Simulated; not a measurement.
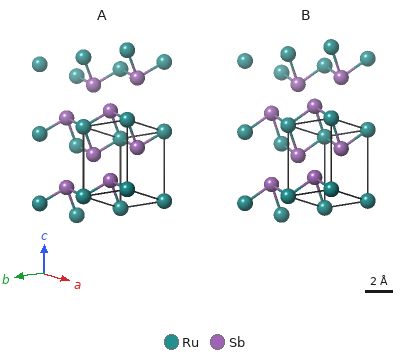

Two geometries of a crystal of Sb2Ru (built on the CdI2 type), drawn at one scale. One is the start of a relaxation, the other its converged end. Style: ball-and-stick. Shown: the cell of the calculation, repeated 1 × 2 × 2 with one cell outlined, from a free direction.

Method: DFT PBEsol, scalar-relativistic, plane waves, PAW. Set-up: plane-wave cutoff 420 eV; k-point mesh 10 × 10 × 6; occupations gaussian; smearing width 0.05 eV; no spin polarisation; cell and atoms relaxed; force threshold 0.01 eV/Å; at most 60 steps.

**Which geometry has the lower energy?**

Structure B is the relaxed one. Over 5 accepted moves (6 points after the start) the energy falls by 154 meV per atom. The largest force component goes from 2.4 to 0.0013 eV/Å. The pressure goes from 11.78 to 0.00 GPa. At 1 point the geometry stayed and the basis and grid were re-selected for the new cell (energy shift of 0.1 meV per atom at most each time). The largest moves relative to the cell, 0.20 Å, are those of Sb atoms. Ru stays in place. The volume changes by −0.9 %, with a = b 3.582 → 3.527 Å (−1.5 %), c 5.778 → 5.909 Å (+2.3 %). Some distances before and after: Ru–Sb 2.529 → 2.649 Å. Bond angles that change, for instance: Sb–Ru–Sb 90.2° → 83.5°, Ru–Sb–Ru 90.2° → 83.5°, Sb–Ru–Sb 89.8° → 96.5°. The space group stays P-3m1 (No. 164). The run took about 80 core-seconds on a shared host.
